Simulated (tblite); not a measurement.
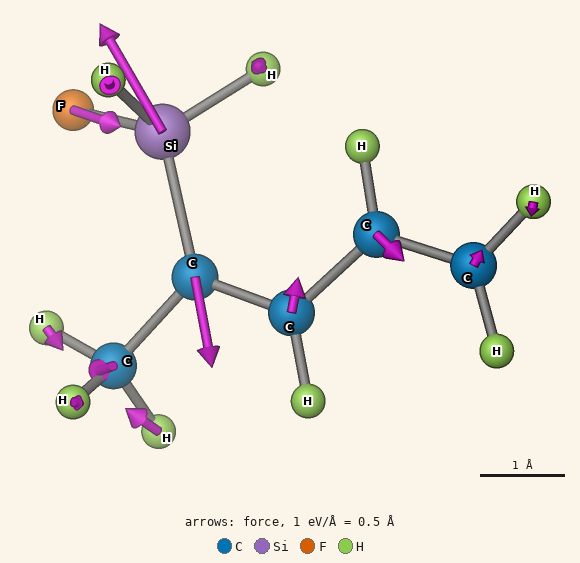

Starting geometry of C$_{5}$H$_{9}$FSi with the computed forces as purple arrows. A ball-and-stick model, seen at a tilt.

These are results of GFN2-xTB geometry optimisation, gas phase (tblite), not measurements. 

> Is this structure relaxed? If not, where do the atoms go?

It isn't relaxed: the largest force vector, on the Si atom, is 3.11 eV/Å. The final displacements have little in common with the starting forces (cosine between the two patterns 0.21). The largest move after the best rigid fit is that of the F atom, 0.90 Å. By element the largest moves are F 0.90 Å, H 0.88 Å, C 0.15 Å, Si 0.10 Å. Near-neighbour distances that change, for instance: F–Si 1.702 → 1.614 Å, C–Si 1.803 → 1.886 Å, H–Si 1.503 → 1.458 Å, C–H 1.125 → 1.088 Å. Bond angles that change, for instance: C–Si–F 112.6° → 106.0°, H–Si–H 108.8° → 114.2°, C–C–Si 121.2° → 116.3°. Among other motions, groups turn about C–C by about 45°, C–Si by about 30°. Over 99 geometry steps the energy falls by 10.7 kcal/mol.

The GFN2-xTB geometry optimisation behind this (16 atoms in its input) took 0.49 s of wall time on one thread of Arm Neoverse V2, with a peak memory of 0.18 GiB. The host was shared with other jobs, which can slow a run.
